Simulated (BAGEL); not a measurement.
**CH2FNOSi (SMILES O=C=N[SiH2]F) at HF/cc-pVDZ (density fitting with qzvpp-jkfit)**

What is the vertical ionisation energy of CH2FNOSi at HF/cc-pVDZ (density fitting with qzvpp-jkfit)? 

The calculation is run with BAGEL 1.2.2.

2 further runs of the same task are left out: 2 set aside as unsound or not needed.

## (1) The molecule

CH2FNOSi: 7 atoms, total charge 0, spin state singlet. As SMILES, `O=C=N[SiH2]F`. Geometry: relaxed at PBE0-D4/def2-TZVP. This is one conformer, not always the lowest.

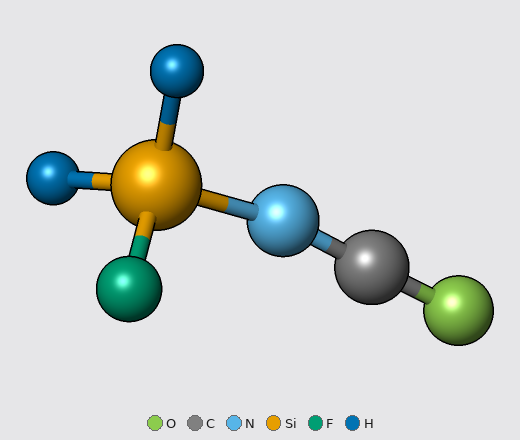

Viewed from a chosen angle; oxygen green, carbon grey, nitrogen blue, silicon amber, fluorine teal, hydrogen blue.

## (2) The energy at HF/cc-pVDZ (density fitting with qzvpp-jkfit)

Contents of hf.json:

```json
{ "bagel" : [

{
  "title" : "molecule",
  "basis" : "cc-pvdz.json",
  "df_basis" : "qzvpp-jkfit",
  "angstrom" : true,
  "geometry" : [
    { "atom" : "O", "xyz" : [      -0.573800,      -2.908000,      -0.552000 ] },
    { "atom" : "C", "xyz" : [      -0.306900,      -1.816900,      -0.256100 ] },
    { "atom" : "N", "xyz" : [      -0.019000,      -0.706200,       0.076100 ] },
    { "atom" : "Si", "xyz" : [       0.212100,       0.968300,       0.188900 ] },
    { "atom" : "F", "xyz" : [      -0.420200,       1.671000,      -1.091000 ] },
    { "atom" : "H", "xyz" : [      -0.490300,       1.470300,       1.384800 ] },
    { "atom" : "H", "xyz" : [       1.659300,       1.253600,       0.203700 ] }
  ]
},

{ "title" : "hf" },

{ "title" : "print", "file" : "orbitals.molden", "orbitals" : true }

]}
```

The basis set cc-pVDZ is read from a file made from the Basis Set Exchange's data (not shown).

Started as:

```sh
$ BAGEL_NUM_THREADS=1 BAGEL hf.json > hf.out
```

Standard output:

```text
* using 1 threads per process

  ===============================================================
  ===============================================================

  *** Geometry ***

  { "atom" : "O", "xyz" : [     -1.084325,     -5.495324,     -1.043129 ] },
  { "atom" : "C", "xyz" : [     -0.579957,     -3.433443,     -0.483959 ] },
  { "atom" : "N", "xyz" : [     -0.035905,     -1.334525,      0.143808 ] },
  { "atom" : "Si", "xyz" : [      0.400811,      1.829822,      0.356969 ] },
  { "atom" : "F", "xyz" : [     -0.794063,      3.157732,     -2.061691 ] },
  { "atom" : "H", "xyz" : [     -0.926533,      2.778464,      2.616893 ] },
  { "atom" : "H", "xyz" : [      3.135623,      2.368961,      0.384937 ] },

  Number of auxiliary basis functions:      470

  Since a DF basis is specified, we compute 2- and 3-index integrals:
    o Being stored without compression. Storage requirement is 0.027 GB

  Number of basis functions:       84
  Number of electrons      :       46

    * METHOD: MOLECULE                             0.36

  *** RHF ***

  === Nuclear Repulsion ===
   204.9228988254

      * DIIS with orbital gradients will be used.

  === RHF iteration (cc-pvdz.json) ===
      0       -556.56802361          0.01775612           0.10
      1       -556.73487004          0.01239165           0.09
      2       -556.83225640          0.00131894           0.09
      3       -556.83336713          0.00065925           0.09
      4       -556.83365932          0.00012645           0.09
      5       -556.83367168          0.00003987           0.09
      6       -556.83367320          0.00001135           0.09
      7       -556.83367339          0.00000327           0.09
      8       -556.83367340          0.00000135           0.09
      9       -556.83367340          0.00000053           0.09
     10       -556.83367340          0.00000029           0.09
     11       -556.83367340          0.00000014           0.09
     12       -556.83367340          0.00000005           0.09
     13       -556.83367340          0.00000002           0.09
     14       -556.83367340          0.00000001           0.09
    * SCF iteration converged.

    * Permanent dipole moment:
           (   -0.353973,    -0.420315,    -0.568737) a.u.

    * METHOD: HF                                   1.62

    * METHOD: PRINT                                0.03

  ===============================================================
```

Run time: 2.2 s. Hardware: 1 thread of Arm Neoverse N1, shared host; peak memory 0.11 GiB.

## (3) The doublet cation

Contents of input.json:

```json
{ "bagel" : [

{
  "title" : "molecule",
  "basis" : "cc-pvdz.json",
  "df_basis" : "qzvpp-jkfit",
  "angstrom" : true,
  "geometry" : [
    { "atom" : "O", "xyz" : [   -0.573800,   -2.908000,   -0.552000 ] },
    { "atom" : "C", "xyz" : [   -0.306900,   -1.816900,   -0.256100 ] },
    { "atom" : "N", "xyz" : [   -0.019000,   -0.706200,    0.076100 ] },
    { "atom" : "Si", "xyz" : [    0.212100,    0.968300,    0.188900 ] },
    { "atom" : "F", "xyz" : [   -0.420200,    1.671000,   -1.091000 ] },
    { "atom" : "H", "xyz" : [   -0.490300,    1.470300,    1.384800 ] },
    { "atom" : "H", "xyz" : [    1.659300,    1.253600,    0.203700 ] }
  ]
},
{
  "title" : "uhf",
  "charge" : 1,
  "nopen" : 1
},
{
  "title" : "print",
  "file" : "orbitals.molden",
  "orbitals" : true
}

]}
```

The basis set cc-pVDZ is read from a file made from the Basis Set Exchange's data (not shown).

Started as:

```sh
$ BAGEL_NUM_THREADS=1 BAGEL input.json > input.out
```

Standard output:

```text
* using 1 threads per process

  ===============================================================
  ===============================================================

  *** Geometry ***

  { "atom" : "O", "xyz" : [     -1.084325,     -5.495324,     -1.043129 ] },
  { "atom" : "C", "xyz" : [     -0.579957,     -3.433443,     -0.483959 ] },
  { "atom" : "N", "xyz" : [     -0.035905,     -1.334525,      0.143808 ] },
  { "atom" : "Si", "xyz" : [      0.400811,      1.829822,      0.356969 ] },
  { "atom" : "F", "xyz" : [     -0.794063,      3.157732,     -2.061691 ] },
  { "atom" : "H", "xyz" : [     -0.926533,      2.778464,      2.616893 ] },
  { "atom" : "H", "xyz" : [      3.135623,      2.368961,      0.384937 ] },

  Number of auxiliary basis functions:      470

  Since a DF basis is specified, we compute 2- and 3-index integrals:
    o Being stored without compression. Storage requirement is 0.027 GB

  Number of basis functions:       84
  Number of electrons      :       46

    * METHOD: MOLECULE                             0.36

  *** Open-shell HF ***

  === Nuclear Repulsion ===
   204.9228988254

      * DIIS with orbital gradients will be used.

  === UHF iteration (cc-pvdz.json) ===
      0       -556.12095075          0.03549858           0.18
      1       -556.28627285          0.02730164           0.18
      2       -556.35020319          0.01981354           0.18
      3       -556.42279532          0.00320976           0.18
      4       -556.42894265          0.00245676           0.18
      5       -556.43680222          0.00195885           0.18
      6       -556.44907366          0.00119785           0.18
      7       -556.44868116          0.00125074           0.18
      8       -556.45148746          0.00064309           0.18
      9       -556.45229309          0.00050875           0.18
     10       -556.45288869          0.00039313           0.18
     11       -556.45309339          0.00008225           0.18
     12       -556.45311442          0.00003950           0.18
     13       -556.45311730          0.00001789           0.18
     14       -556.45312001          0.00000874           0.18
     15       -556.45312110          0.00000493           0.18
     16       -556.45312152          0.00000309           0.18
     17       -556.45312163          0.00000101           0.18
     18       -556.45312163          0.00000085           0.18
     19       -556.45312164          0.00000081           0.18
     20       -556.45312164          0.00000079           0.18
     21       -556.45312164          0.00000076           0.18
     22       -556.45312164          0.00000071           0.18
     23       -556.45312164          0.00000068           0.18
     24       -556.45312165          0.00000063           0.18
     25       -556.45312165          0.00000056           0.18
     26       -556.45312165          0.00000049           0.18
     27       -556.45312166          0.00000038           0.18
     28       -556.45312166          0.00000022           0.18
     29       -556.45312166          0.00000017           0.18
     30       -556.45312166          0.00000014           0.18
     31       -556.45312166          0.00000010           0.18
     32       -556.45312166          0.00000008           0.18
     33       -556.45312166          0.00000007           0.18
     34       -556.45312166          0.00000006           0.18
     35       -556.45312166          0.00000005           0.18
     36       -556.45312166          0.00000005           0.18
     37       -556.45312166          0.00000004           0.18
     38       -556.45312166          0.00000003           0.18
     39       -556.45312166          0.00000002           0.18
     40       -556.45312166          0.00000002           0.18
     41       -556.45312166          0.00000002           0.18
     42       -556.45312166          0.00000001           0.18
     43       -556.45312166          0.00000001           0.18
    * SCF iteration converged.

    * S^2 (UHF) is 0.9109

    * Permanent dipole moment:
           (   -0.316069,     1.389608,    -0.826603) a.u.

    * METHOD: UHF                                  8.15

    * METHOD: PRINT                                0.03

  ===============================================================
```

Run time: 8.7 s. Hardware: 1 thread of Arm Neoverse N1, shared host; peak memory 0.12 GiB.

## (4) Results

Level: HF/cc-pVDZ (density fitting with qzvpp-jkfit).

| quantity | value |
| --- | --- |
| singlet CH2FNOSi: total energy | -556.83367 Eh |
| singlet CH2FNOSi: dipole moment | 2.01 D |
| singlet CH2FNOSi: HOMO energy | -12.17 eV |
| singlet CH2FNOSi: LUMO energy | 3.72 eV |
| singlet CH2FNOSi: HOMO–LUMO gap | 15.89 eV |
| doublet cation: total energy | -556.45312 Eh |
| doublet cation: ⟨S²⟩ | 0.911 |
| vertical ionisation energy (to the doublet cation) | 10.355 eV |

**Reading.** Removing an electron at fixed nuclei costs 10.36 eV (239 kcal/mol). The negative HOMO energy of the first species, 12.17 eV, lies 1.82 eV above that difference. ⟨S²⟩ (doublet cation) is 0.91 where a pure doublet has 0.75: the reference is spin-contaminated.
